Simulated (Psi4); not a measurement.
Single-point calculation, with input and output: SiH$_{2}$SCl

SiH$_{2}$SCl, multiplicity 2, computed with HF/def2-QZVP, UHF (Psi4 1.11).

The geometry comes from this level: PBE0-D4/def2-TZVP.

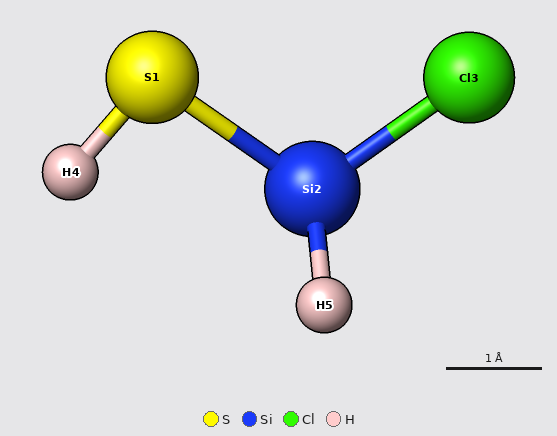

The structure as given in the input (ball-and-stick view, seen on its broad side; atoms are numbered from 1 in the order of the input).

Input file (run.py)
```python
import psi4

psi4.set_memory(1600000000)
psi4.set_num_threads(1)
psi4.core.set_output_file('clh2ssi.out', False)

molecule = psi4.geometry("""
0 2
S     -1.489500     0.144700    -0.110400
Si     0.633500     0.085900    -0.296400
Cl     1.324100     1.826800     0.545500
H     -1.633000    -1.077000    -0.655900
H      1.214800    -1.053900     0.475800
units angstrom
symmetry c1
""")

psi4.set_options({
    'basis': 'def2-QZVP',
    'reference': 'uhf',
    'puream': True,
    'scf_type': 'df',
    'maxiter': 100,
})

result, w = psi4.energy("scf", molecule=molecule, return_wfn=True)
print(f'scf energy: {result:.10f} Eh')
```

Launch command:
```bash
python run.py
```

What the program printed
```
=> Loading Basis Set <=

    Name: DEF2-QZVP
    Role: ORBITAL
    Keyword: BASIS

         ---------------------------------------------------------
                                   SCF
                              UHF Reference
                        1 Threads,   1525 MiB Core
         ---------------------------------------------------------

  ==> Geometry <==

    Molecular point group: c1
    Full point group: C1

    Geometry (in Angstrom), charge = 0, multiplicity = 2:

       Center              X                  Y                   Z               Mass
    ------------   -----------------  -----------------  -----------------  -----------------
         S           -1.654373529565    -0.564684290090    -0.183356430274    31.972071174400
         SI           0.468626470435    -0.623484290090    -0.369356430274    27.976926534650
         CL           1.159226470435     1.117415709910     0.472543569726    34.968852682000
         H           -1.797873529565    -1.786384290090    -0.728856430274     1.007825032230
         H            1.049926470435    -1.763284290090     0.402843569726     1.007825032230

  Running in c1 symmetry.

  Rotational constants: A =      0.46648  B =      0.08656  C =      0.07391 [cm^-1]
  Rotational constants: A =  13984.64416  B =   2594.94101  C =   2215.69960 [MHz]
  Nuclear repulsion =  182.303621320240268

  Charge       = 0
  Multiplicity = 2
  Electrons    = 49
  Nalpha       = 25
  Nbeta        = 24

  ==> Algorithm <==

  SCF Algorithm Type is DF.
  DIIS enabled.
  MOM disabled.
  Fractional occupation disabled.
  Guess Type is SAD.
  Energy threshold   = 1.00e-06
  Density threshold  = 1.00e-06
  Integral threshold = 1.00e-12

  ==> Primary Basis <==

  Basis Set: DEF2-QZVP
    Blend: DEF2-QZVP
    Number of shells: 86
    Number of basis functions: 270
    Number of Cartesian functions: 328
    Spherical Harmonics?: true
    Max angular momentum: 4

   => Loading Basis Set <=

    Name: (DEF2-QZVP AUX)
    Role: JKFIT
    Keyword: DF_BASIS_SCF

  ==> Integral Setup <==

  DFHelper Memory: AOs need 0.231 GiB; user supplied 1.118 GiB.
  SCF_SUBTYPE=INCORE selected. In-core MEM_DF algorithm will be used.
  Using in-core AOs.

  ==> MemDFJK: Density-Fitted J/K Matrices <==

    J tasked:                   Yes
    K tasked:                   Yes
    wK tasked:                   No
    Memory [MiB]:              1144
    Algorithm:                 Core
    Schwarz Cutoff:           1E-12
    Mask sparsity (%):       5.7970
    Fitting Condition:        1E-10

   => Auxiliary Basis Set <=

  Basis Set: (DEF2-QZVP AUX)
    Blend: DEF2-UNIVERSAL-JKFIT
    Number of shells: 126
    Number of basis functions: 420
    Number of Cartesian functions: 505
    Spherical Harmonics?: true
    Max angular momentum: 4

  Minimum eigenvalue in the overlap matrix is 2.1504798185E-04.
  Reciprocal condition number of the overlap matrix is 3.1939043588E-05.
    Using symmetric orthogonalization.

  ==> Pre-Iterations <==

  SCF Guess: Superposition of Atomic Densities via on-the-fly atomic UHF (no occupation information).

   -------------------------
    Irrep   Nso     Nmo
   -------------------------
     A        270     270
   -------------------------
    Total     270     270
   -------------------------

  ==> Iterations <==

                           Total Energy        Delta E     RMS |[F,P]|

   @DF-UHF iter SAD: -1146.81609562931476   -1.14682e+03   0.00000e+00
   @DF-UHF iter   1: -1147.18584980123865   -3.69754e-01   1.29838e-03 DIIS/ADIIS
   @DF-UHF iter   2: -1147.23070452098250   -4.48547e-02   4.56627e-04 DIIS/ADIIS
   @DF-UHF iter   3: -1147.23805691176472   -7.35239e-03   1.27361e-04 DIIS/ADIIS
   @DF-UHF iter   4: -1147.23990936004702   -1.85245e-03   4.72576e-05 DIIS
   @DF-UHF iter   5: -1147.24021401525101   -3.04655e-04   1.48867e-05 DIIS
   @DF-UHF iter   6: -1147.24024714430470   -3.31291e-05   6.13524e-06 DIIS
   @DF-UHF iter   7: -1147.24025349659951   -6.35229e-06   3.10816e-06 DIIS
   @DF-UHF iter   8: -1147.24025546954022   -1.97294e-06   1.27841e-06 DIIS
   @DF-UHF iter   9: -1147.24025582230388   -3.52764e-07   4.32840e-07 DIIS
  Energy and wave function converged.

  ==> Post-Iterations <==

   @Spin Contamination Metric:   8.040512408E-03
   @S^2 Expected:                7.500000000E-01
   @S^2 Observed:                7.580405124E-01
   @S   Expected:                5.000000000E-01
   @S   Observed:                5.000000000E-01

    Orbital Energies [Eh]
    ---------------------

    Alpha Occupied:

       1A   -104.838336     2A    -91.969767     3A    -68.852355
       4A    -10.564974     5A     -8.973143     6A     -8.032645
       7A     -8.030792     8A     -8.030395     9A     -6.655779
      10A     -6.653929    11A     -6.652799    12A     -6.194543
      13A     -4.305761    14A     -4.297845    15A     -4.296562
      16A     -1.110329    17A     -0.989426    18A     -0.706200
      19A     -0.578235    20A     -0.538549    21A     -0.509600
      22A     -0.493011    23A     -0.459276    24A     -0.417127
      25A     -0.338214

    Alpha Virtual:

      26A      0.086752    27A      0.098109    28A      0.104156
      29A      0.146263    30A      0.162896    31A      0.178312
      32A      0.183249    33A      0.201123    34A      0.218854
      35A      0.236975    36A      0.251595    37A      0.258390
      38A      0.270435    39A      0.286803    40A      0.294890
      41A      0.324623    42A      0.337659    43A      0.377819
      44A      0.378930    45A      0.405596    46A      0.429671
      47A      0.443479    48A      0.491719    49A      0.508379
      50A      0.545540    51A      0.566423    52A      0.577450
      53A      0.582606    54A      0.602008    55A      0.613579
      56A      0.631653    57A      0.662726    58A      0.699035
      59A      0.730365    60A      0.752634    61A      0.774631
      62A      0.796485    63A      0.800940    64A      0.827429
      65A      0.832412    66A      0.836844    67A      0.883723
      68A      0.896371    69A      0.926963    70A      0.979669
      71A      0.999012    72A      1.031204    73A      1.033642
      74A      1.043718    75A      1.071057    76A      1.079894
      77A      1.105028    78A      1.141098    79A      1.186780
      80A      1.206165    81A      1.224327    82A      1.249241
      83A      1.262578    84A      1.283743    85A      1.308895
      86A      1.313464    87A      1.336086    88A      1.366754
      89A      1.397502    90A      1.407837    91A      1.434484
      92A      1.443878    93A      1.464852    94A      1.469377
      95A      1.479281    96A      1.501928    97A      1.526725
      98A      1.535758    99A      1.554933   100A      1.594326
     101A      1.608185   102A      1.613594   103A      1.637421
     104A      1.715645   105A      1.730598   106A      1.750120
     107A      1.781481   108A      1.805779   109A      1.910937
     110A      1.926974   111A      1.953017   112A      1.965981
     113A      2.007236   114A      2.074223   115A      2.127532
     116A      2.174365   117A      2.194351   118A      2.206545
     119A      2.272240   120A      2.282196   121A      2.313081
     122A      2.324808   123A      2.364859   124A      2.375997
     125A      2.378518   126A      2.430038   127A      2.438892
     128A      2.445669   129A      2.469133   130A      2.483502
     131A      2.519025   132A      2.574874   133A      2.606370
     134A      2.620040   135A      2.693619   136A      2.726551
     137A      2.739168   138A      2.767197   139A      2.777007
     140A      2.834470   141A      2.854360   142A      2.869251
     143A      2.905579   144A      2.931889   145A      2.992074
     146A      3.030286   147A      3.048203   148A      3.069325
     149A      3.095266   150A      3.135930   151A      3.165505
     152A      3.229689   153A      3.328212   154A      3.363572
     155A      3.409494   156A      3.434347   157A      3.474327
     158A      3.511842   159A      3.530932   160A      3.569523
     161A      3.590469   162A      3.619118   163A      3.636709
     164A      3.639788   165A      3.651228   166A      3.703714
     167A      3.733609   168A      3.762695   169A      3.777681
     170A      3.801121   171A      3.823904   172A      3.847577
     173A      3.870163   174A      3.947891   175A      3.957316
     176A      3.976493   177A      3.988205   178A      4.008613
     179A      4.032079   180A      4.044836   181A      4.132983
     182A      4.139083   183A      4.184629   184A      4.214210
     185A      4.271358   186A      4.294857   187A      4.326367
     188A      4.347934   189A      4.384969   190A      4.390365
     191A      4.401447   192A      4.417099   193A      4.450637
     194A      4.509454   195A      4.530356   196A      4.616460
     197A      4.714525   198A      4.757517   199A      4.955773
     200A      4.985682   201A      5.027443   202A      5.282581
     203A      5.388251   204A      5.962263   205A      5.972789
     206A      6.037960   207A      6.102384   208A      6.134526
     209A      6.163347   210A      6.176849   211A      6.364381
     212A      6.463013   213A      6.504206   214A      6.511599
     215A      6.561090   216A      6.638453   217A      6.683024
     218A      6.878573   219A      7.013950   220A      7.118927
     221A      7.130496   222A      7.196645   223A      7.234344
     224A      7.279763   225A      7.799085   226A      8.242300
     227A      8.248634   228A      8.304915   229A      8.326458
     230A      8.348250   231A      8.403202   232A      8.480488
     233A      8.549914   234A      8.839812   235A      8.928737
     236A      8.937281   237A      8.982419   238A      9.055609
     239A      9.155801   240A      9.220597   241A      9.261321
     242A      9.354857   243A      9.367363   244A      9.489785
     245A      9.595858   246A      9.643308   247A     11.038939
     248A     11.309777   249A     11.322542   250A     11.420301
     251A     11.445970   252A     11.591631   253A     12.278572
     254A     13.117445   255A     13.198088   256A     17.101967
     257A     25.410699   258A     29.770771   259A     30.007215
     260A     30.265376   261A     30.416524   262A     43.283215
     263A     43.287290   264A     43.342986   265A     59.201208
     266A     85.708186   267A    100.187538   268A    319.551134
     269A    455.420920   270A    530.395887

    Beta Occupied:

       1A   -104.837441     2A    -91.968442     3A    -68.845917
       4A    -10.564055     5A     -8.971776     6A     -8.030853
       7A     -8.029959     8A     -8.028623     9A     -6.653343
      10A     -6.652530    11A     -6.649800    12A     -6.185120
      13A     -4.293877    14A     -4.293083    15A     -4.284473
      16A     -1.103181    17A     -0.979871    18A     -0.669766
      19A     -0.570844    20A     -0.524206    21A     -0.493261
      22A     -0.480608    23A     -0.446365    24A     -0.397276

    Beta Virtual:

      25A      0.028055    26A      0.096250    27A      0.108873
      28A      0.111678    29A      0.158133    30A      0.172826
      31A      0.185678    32A      0.197035    33A      0.207116
      34A      0.232167    35A      0.245124    36A      0.260146
      37A      0.270547    38A      0.287555    39A      0.295037
      40A      0.310179    41A      0.328165    42A      0.342421
      43A      0.380417    44A      0.390417    45A      0.421253
      46A      0.437437    47A      0.452310    48A      0.499214
      49A      0.516286    50A      0.550261    51A      0.573124
      52A      0.580874    53A      0.594106    54A      0.609465
      55A      0.627622    56A      0.635629    57A      0.669198
      58A      0.713266    59A      0.756909    60A      0.771164
      61A      0.792015    62A      0.802092    63A      0.813973
      64A      0.834697    65A      0.843336    66A      0.848476
      67A      0.893630    68A      0.910048    69A      0.939798
      70A      0.991919    71A      1.015775    72A      1.036745
      73A      1.044252    74A      1.051671    75A      1.075423
      76A      1.083461    77A      1.111802    78A      1.149436
      79A      1.190889    80A      1.210207    81A      1.227253
      82A      1.254955    83A      1.269008    84A      1.287687
      85A      1.313180    86A      1.319031    87A      1.340265
      88A      1.372557    89A      1.400112    90A      1.412513
      91A      1.437709    92A      1.448545    93A      1.467094
      94A      1.472658    95A      1.482555    96A      1.505937
      97A      1.530275    98A      1.542643    99A      1.558115
     100A      1.598836   101A      1.611749   102A      1.617175
     103A      1.642241   104A      1.721339   105A      1.735748
     106A      1.759773   107A      1.784689   108A      1.811766
     109A      1.916169   110A      1.932250   111A      1.959126
     112A      1.972900   113A      2.015781   114A      2.082556
     115A      2.132852   116A      2.182628   117A      2.204679
     118A      2.213875   119A      2.280010   120A      2.290525
     121A      2.323450   122A      2.335184   123A      2.369687
     124A      2.383333   125A      2.385899   126A      2.439715
     127A      2.442272   128A      2.450815   129A      2.480825
     130A      2.490135   131A      2.524294   132A      2.581747
     133A      2.614611   134A      2.624982   135A      2.700290
     136A      2.732691   137A      2.747552   138A      2.771773
     139A      2.781887   140A      2.838640   141A      2.860812
     142A      2.871410   143A      2.909999   144A      2.935474
     145A      2.996582   146A      3.034366   147A      3.051053
     148A      3.072094   149A      3.098871   150A      3.138557
     151A      3.167998   152A      3.231660   153A      3.329690
     154A      3.366911   155A      3.412554   156A      3.438553
     157A      3.477120   158A      3.513670   159A      3.532909
     160A      3.572339   161A      3.592983   162A      3.622472
     163A      3.638138   164A      3.641927   165A      3.653078
     166A      3.706109   167A      3.736828   168A      3.765480
     169A      3.779444   170A      3.803330   171A      3.828361
     172A      3.849717   173A      3.872792   174A      3.949216
     175A      3.958263   176A      3.977696   177A      3.988904
     178A      4.010012   179A      4.034342   180A      4.045862
     181A      4.134237   182A      4.140440   183A      4.186330
     184A      4.217684   185A      4.272819   186A      4.297275
     187A      4.328862   188A      4.349770   189A      4.387741
     190A      4.393230   191A      4.402595   192A      4.418188
     193A      4.453183   194A      4.511531   195A      4.531939
     196A      4.617877   197A      4.719490   198A      4.759171
     199A      4.958684   200A      4.987764   201A      5.028513
     202A      5.284096   203A      5.394545   204A      5.964959
     205A      5.975304   206A      6.043386   207A      6.103388
     208A      6.134613   209A      6.163814   210A      6.177648
     211A      6.366468   212A      6.464255   213A      6.505730
     214A      6.512886   215A      6.563590   216A      6.638626
     217A      6.683389   218A      6.878835   219A      7.016336
     220A      7.119543   221A      7.131065   222A      7.196871
     223A      7.235415   224A      7.281969   225A      7.800544
     226A      8.246006   227A      8.252339   228A      8.305304
     229A      8.326747   230A      8.349015   231A      8.405955
     232A      8.483712   233A      8.550442   234A      8.839851
     235A      8.930836   236A      8.938996   237A      8.985305
     238A      9.057069   239A      9.156195   240A      9.223716
     241A      9.261739   242A      9.355700   243A      9.368715
     244A      9.490454   245A      9.598161   246A      9.645215
     247A     11.039285   248A     11.310341   249A     11.323263
     250A     11.421271   251A     11.446245   252A     11.592596
     253A     12.292931   254A     13.119698   255A     13.200864
     256A     17.107667   257A     25.411651   258A     29.771432
     259A     30.009526   260A     30.267341   261A     30.417001
     262A     43.284910   263A     43.287613   264A     43.343876
     265A     59.205548   266A     85.708908   267A    100.188011
     268A    319.553848   269A    455.421243   270A    530.396106

    Final Occupation by Irrep:
              A
    DOCC [    24 ]
    SOCC [     1 ]
    NA   [    25 ]
    NB   [    24 ]

  @DF-UHF Final Energy: -1147.24025582230388

   => Energetics <=

    Nuclear Repulsion Energy =            182.3036213202402678
    One-Electron Energy =               -1950.6433388353370901
    Two-Electron Energy =                 621.0994616927927154
    Total Energy =                      -1147.2402558223038795

  UHF NO Occupations:
  HONO-2 :   23  A 1.9992568
  HONO-1 :   24  A 1.9973292
  HONO-0 :   25  A 1.0000000
  LUNO+0 :   26  A 0.0026708
  LUNO+1 :   27  A 0.0007432
  LUNO+2 :   28  A 0.0003044
  LUNO+3 :   29  A 0.0001326

Computation Completed

Properties will be evaluated at   0.000000,   0.000000,   0.000000 [a0]

Properties computed using the SCF density matrix

 Multipole Moments:

 ------------------------------------------------------------------------------------
     Multipole            Electronic (a.u.)      Nuclear  (a.u.)        Total (a.u.)
 ------------------------------------------------------------------------------------

 L = 1.  Multiply by 2.5417464519 to convert [e a0] to [Debye]
 Dipole X            :          1.7928481           -1.7958123           -0.0029642
 Dipole Y            :          3.6662134           -4.3791194           -0.7129061
 Dipole Z            :          0.4302941           -0.7511002           -0.3208060
 Magnitude           :                                                    0.7817674

 ------------------------------------------------------------------------------------

	total time  =          6 seconds =       0.10 minutes
```

Standard output
```
scf energy: -1147.2402558223 Eh
```

Key numbers

| quantity | value |
| --- | --- |
| outcome | converged |
| total energy | −1147.240256 hartree |
| basis functions | 270 |
| ⟨S²⟩ | 0.758 |
| dipole moment | 1.99 D |
| hardware | 1 thread of Intel Xeon @ 2.50GHz (Skylake/Cascade Lake), 64 GiB of memory available, shared host |
| wall time | 8.1 s |
| peak memory | 0.51 GiB |
